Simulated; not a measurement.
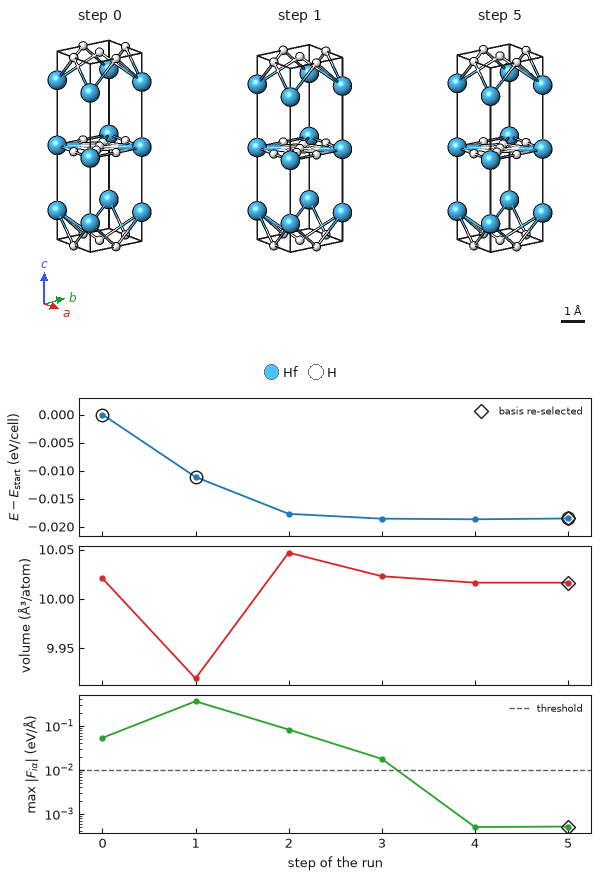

Frames of a relaxation of solid Hf3H8 (a generated structure, set up in P6/mmm), marked on the history of the run. Style: ball-and-stick. Shown: the cell of the calculation, slightly off an axis.

These are results of DFT PBE, scalar-relativistic, plane waves, PAW, not measurements. Set-up: plane-wave cutoff 420 eV; k-point mesh 12 × 12 × 6; occupations gaussian; smearing width 0.1 eV; no spin polarisation; cell and atoms relaxed; force threshold 0.01 eV/Å; at most 80 steps.

What happens along the run?

The energy falls by 18.5 meV per cell of the calculation in 4 accepted moves (5 points after the start). Largest force component: 0.054 eV/Å at the start, 0.00052 eV/Å at the end. The pressure goes from 0.04 to 0.00 GPa. At 1 point the geometry stayed and the basis and grid were re-selected for the new cell (energy shift of 0.2 meV per cell of the calculation at most each time). The largest moves relative to the cell, 0.005 Å, are those of Hf atoms. H stays in place. The drawn cell changes at constant volume: a = b 3.848 → 3.887 Å (+1.0 %), c 8.595 → 8.419 Å (−2.0 %). Some distances before and after: Hf–Hf 2.644 → 2.580 Å, Hf–Hf 2.976 → 2.920 Å, H–Hf 2.222 → 2.244 Å, H–Hf 1.924 → 1.944 Å. The space group stays P6/mmm (No. 191). Cost: 2.7 min on 1 thread of AMD EPYC 7R43 64-Core Processor (Zen 3), with other jobs on the host, peak memory 0.66 GiB. Energy changes below include the shifts from bases selected anew. From step 0 to 1: Hf atoms move most (0.02 Å), volume −1.0 %, energy −11.1 meV per cell of the calculation. From step 1 to 5: Hf atoms move most (0.02 Å), volume +1.0 %, energy −7.4 meV per cell of the calculation.
